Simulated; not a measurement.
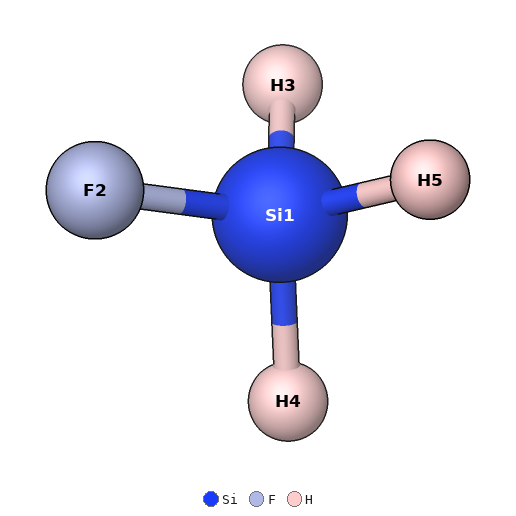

The atoms are numbered. Computed geometry: PBE0-D4/def2-TZVP optimisation. No frequency run is at hand to confirm it as a minimum.

Estimate the angles F2–Si1–H3, H3–Si1–H4.

| angle | degrees |
| --- | --- |
| F2–Si1–H3 | 108.3 |
| H3–Si1–H4 | 110.6 |

Cost: the PBE0-D4/def2-TZVP relaxation behind this (5 atoms in its input) took 2 s of wall time on 4 threads of Arm Neoverse V1. The host was shared with other jobs. The program was a development build.
